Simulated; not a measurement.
**C3H7AlSi: vertical spin-state energies from a Python script**

Which spin state of C3H7AlSi lies lowest at this geometry? The task is vertical spin-state energies, for C3H7AlSi.

Computed with the Python package of the program. Level of theory: r2SCAN/def2-SVPD.

**1. The structure**

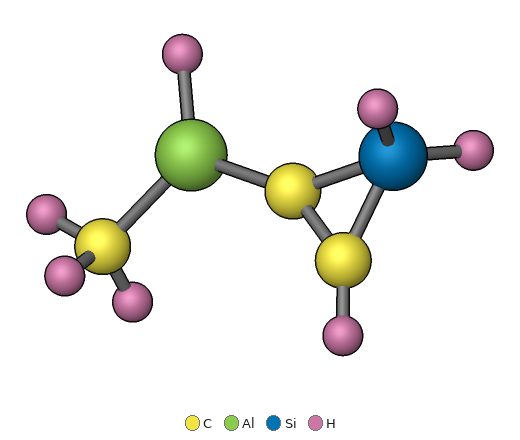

The starting structure, viewed from a chosen angle; carbon yellow, aluminium green, silicon blue, hydrogen pink.

Input file c3h7alsi.xyz:

```xyz
12

C    -2.34210    0.60010   -0.62850
Al   -0.58730   -0.02150   -1.14690
C     0.76790   -0.22210    0.21870
C     1.24040   -0.08900    1.62980
Si    2.42670   -0.68560    0.58470
H    -2.30010    1.67210   -0.19480
H    -3.00570    0.69700   -1.53970
H    -2.80510   -0.02990    0.09230
H    -0.25550   -0.36620   -2.62400
H     0.86920    0.17010    2.66380
H     2.62490   -2.13100    0.70400
H     3.44390    0.35090    0.27470
```

**2. Script**

spin.py reads:

```python
"""Vertical spin-state energies of C3H7AlSi."""

import dft as az

c3h7alsi = az.Crystal.molecule_from_extxyz("c3h7alsi.xyz")

calc = (
    c3h7alsi.calculation()
    .basis(gaussian="def2-SVPD")
    .functional("r2SCAN")
)
found = {}
for unpaired in [0, 2]:
    data = calc.spin("collinear", total=unpaired).run(threads=1).report
    s = unpaired / 2
    found[unpaired] = data["free_energy_ev"]
    print(f"2S+1 = {unpaired + 1}: E = {found[unpaired]:.5f} eV, <S^2> = {abs(data['mean_field']['state']['spin_squared']):.3f} (pure state {s * (s + 1):.2f})")
lowest = min(found, key=found.get)
for unpaired, e in found.items():
    print(f"multiplicity {unpaired + 1}: {96.485332 * (e - found[lowest]):.1f} kJ/mol above the lowest")
```

**3. What the engine is handed**

The engine receives this input (first run):

```yaml
crystal:
  periodic: [false, false, false]
  atoms:
    - { symbol: C, position_ang: [-2.3421, 0.6001, -0.6285] }
    - { symbol: Al, position_ang: [-0.5873, -0.0215, -1.1469] }
    - { symbol: C, position_ang: [0.7679, -0.2221, 0.2187] }
    - { symbol: C, position_ang: [1.2404, -0.089, 1.6298] }
    - { symbol: Si, position_ang: [2.4267, -0.6856, 0.5847] }
    - { symbol: H, position_ang: [-2.3001, 1.6721, -0.1948] }
    - { symbol: H, position_ang: [-3.0057, 0.697, -1.5397] }
    - { symbol: H, position_ang: [-2.8051, -0.0299, 0.0923] }
    - { symbol: H, position_ang: [-0.2555, -0.3662, -2.624] }
    - { symbol: H, position_ang: [0.8692, 0.1701, 2.6638] }
    - { symbol: H, position_ang: [2.6249, -2.131, 0.704] }
    - { symbol: H, position_ang: [3.4439, 0.3509, 0.2747] }
basis:
  gaussian:
    orbitals: def2-SVPD
hamiltonian:
  xc: r2scan
magnetization:
  spin_polarized: true
  initial_magnetization: 0.0
```

**4. Running it**

Command:

```bash
$ python spin.py
```

What it wrote:

```text
2S+1 = 1: E = -17686.27512 eV, <S^2> = 0.000 (pure state 0.00)
2S+1 = 3: E = -17683.67429 eV, <S^2> = 2.015 (pure state 2.00)
multiplicity 1: 0.0 kJ/mol above the lowest
multiplicity 3: 250.9 kJ/mol above the lowest
```

Run time: 2.3 min. Hardware: 1 thread of Arm Neoverse V2, shared host; peak memory 0.58 GiB.

**5. What changed from run to run**

The engine's inputs for the other runs:

Run 2, against run 1:

```diff
@@ -23 +23 @@
-  initial_magnetization: 0.0
+  initial_magnetization: 2.0
```

**6. Run by run**

One row for each of the 2 runs:

```
run  2S+1  energy from run 1 (eV)  <S²>  SCF cycles  CPU time (s)
  1     1                  0.0000  0.00          25            32
  2     3                  2.6008  2.01          66           110
```

**7. What came out**

```
        quantity             value
   runs compared                 2
          lowest  run 1 (2S+1 = 1)
next above it by          2.601 eV
```

What this shows: In order: multiplicity 1 (+0.00 eV) and multiplicity 3 (+2.60 eV), all at the one geometry. Total energies depend on the basis set; only differences at equal settings carry meaning. The geometry is a force-field or estimated start, not a minimum of this method, and the basis set is short of its limit. All parts are taken at fixed geometry, without zero-point energy.
